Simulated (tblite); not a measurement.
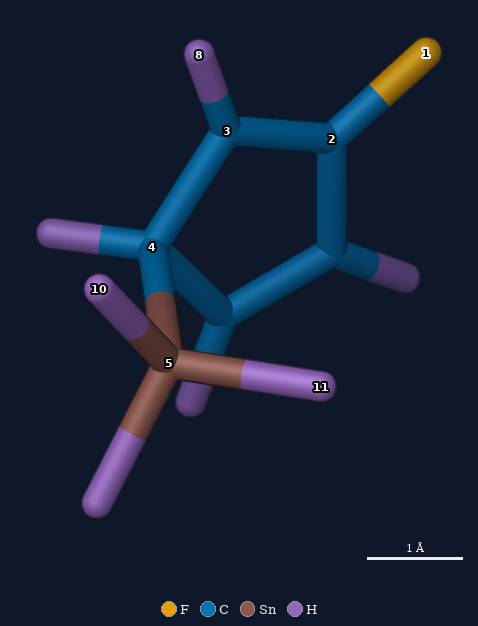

Fig. 1: The structure as given in the input (stick view, seen at a tilt; atoms are numbered from 1 in the order of the input). Sticks mark near contacts. Bond lengths as drawn: C–C 1.35 to 1.47 Å, C–F 1.34 Å, C–H 1.07 to 1.09 Å, C–Sn 2.20 Å and H–Sn 1.66 to 1.67 Å.

## C5H7FSn: relaxed scan

The run: relaxed scan of C5H7FSn, SMILES FC1=C[C@H]([SnH3])C=C1. Method and program: GFN2-xTB relaxed scan under a harmonic restraint, gas phase (tblite 0.8.0).

## Input file
```
{"job": {"xc": "GFN2-xTB", "basis": "xTB", "coordinate": [["d", [8, 3], 1], ["d", [8, 5], -1]], "kind": "drive"}, "charge": 0, "multiplicity": 1}
F      2.404345     2.013404     2.445098
C      2.282707     1.394575     1.260358
C      1.274499     1.557396     0.382934
C      1.533335     0.657323    -0.750982
Sn     0.062941    -0.978587    -0.610684
C      2.842090     0.053793    -0.450664
C      3.256981     0.469876     0.761784
H      0.432760     2.217312     0.463617
H      1.423725     1.092264    -1.739816
H     -1.485957    -0.392978    -0.836638
H      0.160623    -1.692498     0.885056
H      0.346047    -2.133203    -1.787787
H      3.358112    -0.608284    -1.120911
H      4.157079     0.197412     1.280112
```

The first line tells a small driver script what to run in tblite; the rest is the geometry in Å.

Hardware: 1 CPU thread, shared host.

Run as:
```bash
OMP_NUM_THREADS=1 python <driver script> task.json out
```

## Output
```
point  coordinate     E/eV
  0     -0.975     -572.40557
  1     -0.845     -572.27402
  2     -0.707     -572.07100
  3     -0.558     -571.81480
  4     -0.393     -571.53130
  5     -0.203     -571.28246
  6      0.000     -571.19093
```

## Results in brief

```tsv
quantity	value
outcome	converged
wall time	1.5 s
peak memory	0.19 GiB
```

Hardware used: one thread of Arm Neoverse V1. The machine was shared with other jobs.
